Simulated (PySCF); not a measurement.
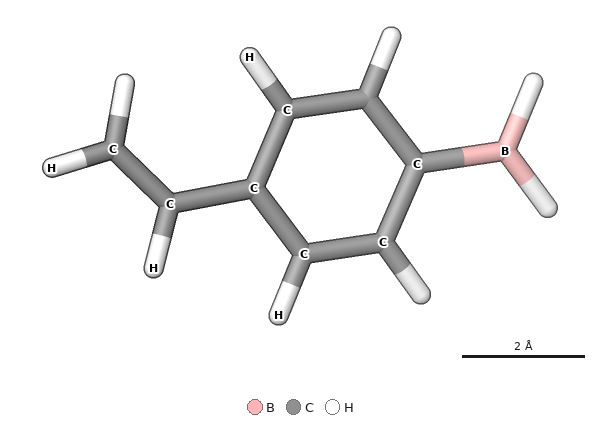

**Figure 1.** The structure (stick view, seen at a tilt). Bond lengths as drawn: B–C 1.54 Å, B–H 1.21 Å, C–C 1.34 to 1.47 Å and C–H 1.09 to 1.10 Å.

**Run report: C₈H₉B, NMR shielding calculation**

The run: NMR shielding calculation of C₈H₉B. Method and program: GIAO PBE0/pcSseg-1 NMR shielding, non-relativistic, IEF-PCM cyclohexane (PySCF 2.14.0).

The geometry comes from this level: PBE0-D3(BJ)/def2-SVP. It belongs to a series of runs on one base structure; here: solvent cyclohexane. Figures and captions count atoms from 1; the log counts them from 0 in places.

### The input
```
{"job": {"kind": "nmr", "xc": "PBE0", "basis": "pcSseg-1", "solvent": "cyclohexane", "pop": true}, "charge": 0, "multiplicity": 1}
B     -3.142078     0.083618    -0.001983
C     -1.620148    -0.091589     0.125498
C     -0.889392    -0.858377    -0.803829
C      0.484986    -1.015496    -0.688982
C      1.194866    -0.415486     0.365089
C      2.645180    -0.618313     0.444512
C      3.468153    -0.177824     1.404186
C      0.477528     0.355452     1.298622
C     -0.893811     0.508981     1.177677
H     -3.743357    -0.440166    -0.912717
H     -3.750184     0.747963     0.806929
H     -1.420383    -1.335872    -1.631625
H      1.031504    -1.614691    -1.422172
H      3.073331    -1.199599    -0.379794
H      3.115518     0.402687     2.260832
H      4.538562    -0.390762     1.363457
H      1.004367     0.839569     2.123533
H     -1.433259     1.112159     1.912977
```

The first line tells a small driver script what to run in PySCF; the rest is the geometry in Å.

Hardware: 1 CPU thread, shared host.

Run as:
```bash
OMP_NUM_THREADS=1 python <driver script> task.json out
```

### Log
```
coarse grid: 15360 points
cycle   1  E = -334.5359141520  dE =  1.215e+00  |g| = 3.442e-01  |ddm| = 4.134e+00
cycle   2  E = -334.5421884143  dE = -6.274e-03  |g| = 3.322e-01  |ddm| = 8.906e-01
cycle   3  E = -334.5712341888  dE = -2.905e-02  |g| = 7.583e-02  |ddm| = 3.895e-01
cycle   4  E = -334.5724224663  dE = -1.188e-03  |g| = 3.635e-02  |ddm| = 1.001e-01
cycle   5  E = -334.5727801867  dE = -3.577e-04  |g| = 9.068e-03  |ddm| = 4.722e-02
cycle   6  E = -334.5728028209  dE = -2.263e-05  |g| = 1.973e-03  |ddm| = 9.854e-03
cycle   7  E = -334.5728037110  dE = -8.902e-07  |g| = 7.323e-04  |ddm| = 2.186e-03
final grid: 149224 points
cycle   8  E = -334.6260331572  dE = -3.981e-05  |g| = 7.135e-03  |ddm| = 5.263e-02
cycle   9  E = -334.6260333429  dE = -1.857e-07  |g| = 7.220e-03  |ddm| = 1.639e-02
cycle  10  E = -334.6260476081  dE = -1.427e-05  |g| = 6.929e-04  |ddm| = 8.231e-03
cycle  11  E = -334.6260477336  dE = -1.255e-07  |g| = 2.241e-04  |ddm| = 9.053e-04
cycle  12  E = -334.6260477455  dE = -1.190e-08  |g| = 8.764e-05  |ddm| = 2.682e-04
cycle  13  E = -334.6260477474  dE = -1.873e-09  |g| = 2.610e-05  |ddm| = 9.789e-05
cycle  14  E = -334.6260477475  dE = -1.659e-10  |g| = 7.805e-06  |ddm| = 2.941e-05
```

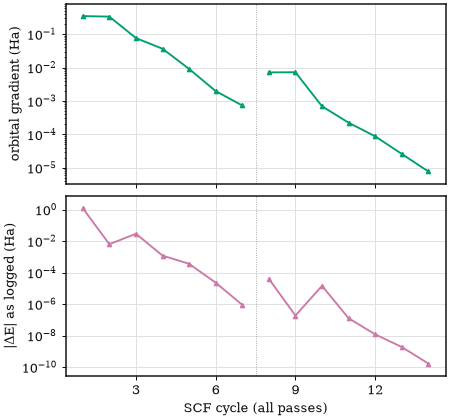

**Figure 2.** Convergence of the self-consistent field: orbital gradient and size of the energy change against the SCF cycle. The dotted line marks the change from a coarse to the final integration grid. The first 7 cycles use a coarse grid, the final grid takes over at cycle 8, and the field converges after 14 cycles in all.

```
converged SCF energy = -334.6260477475

GIAO shielding tensors (ppm)
atom      isotropic    diamagn.    paramagn.     s11        s22        s33       span
  0 B       26.953     192.175    -165.222    -17.736    -15.186    113.782    131.518
  1 C       37.421     253.078    -215.657    -43.806    -41.861    197.930    241.735
  2 C       33.031     254.158    -221.127    -73.833     12.662    160.263    234.096
  3 C       49.552     253.094    -203.542    -49.157     39.877    157.936    207.093
  4 C       36.673     260.135    -223.462    -61.811     -2.758    174.589    236.400
  5 C       39.868     248.734    -208.866    -74.126     53.336    140.393    214.519
  6 C       58.910     254.947    -196.037    -55.306     62.226    169.811    225.117
  7 C       57.931     253.276    -195.345    -47.692     42.613    178.873    226.565
  8 C       34.386     254.106    -219.719    -72.595     14.367    161.387    233.981
  9 H       24.163      28.793      -4.631     19.425     25.701     27.363      7.938
 10 H       24.152      28.794      -4.641     19.427     25.667     27.363      7.936
 11 H       23.079      32.156      -9.077     19.940     22.711     26.587      6.648
 12 H       23.877      33.154      -9.278     20.436     23.482     27.713      7.277
 13 H       24.435      30.160      -5.725     21.732     23.076     28.496      6.764
 14 H       24.677      31.778      -7.101     22.399     22.843     28.787      6.388
 15 H       25.331      25.715      -0.384     23.378     24.011     28.603      5.224
 16 H       23.146      33.970     -10.824     18.736     22.922     27.780      9.045
 17 H       23.065      32.056      -8.991     19.718     22.746     26.732      7.013
```

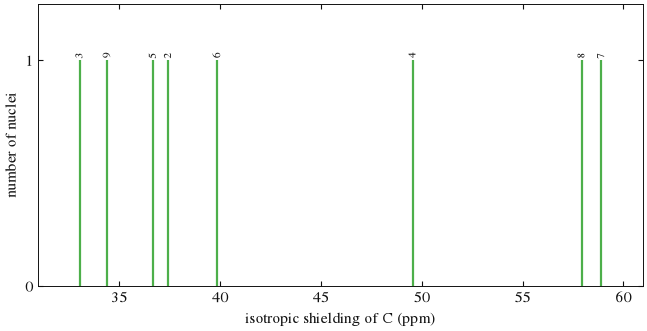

**Figure 3.** Isotropic shieldings of the carbon nuclei in this fixed geometry, labelled by atom number; shielding grows to the right, so chemical shift grows to the left. The least shielded is C3 (33.0 ppm), the most shielded C7 (58.9 ppm).

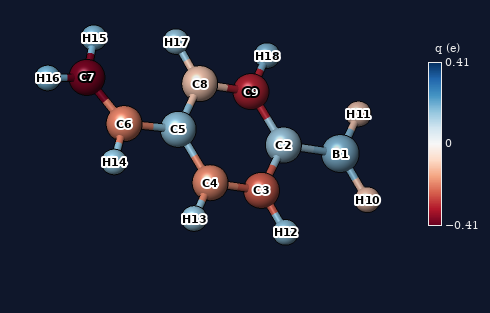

**Figure 4.** ESP-fitted charges, as the colour of each atom (ball-and-stick view, seen at a tilt; atoms are numbered from 1 in the order of the input). By element: B +0.17, C −0.39 to +0.16 and H −0.11 to +0.19 e.

### Results in brief

| quantity | value |
| --- | --- |
| outcome | converged |
| total energy | −334.626048 hartree |
| HOMO | −6.96 eV |
| LUMO | −2.27 eV |
| dipole moment | 2.37 D |
| isotropic shielding, B | 27.0 ppm |
| isotropic shielding, C | 33.0 to 58.9 ppm |
| isotropic shielding, H | 23.1 to 25.3 ppm |
| wall time | 58 s |
| peak memory | 1 GiB |

Hardware: one thread of Arm Neoverse N1. The machine was shared with other jobs.
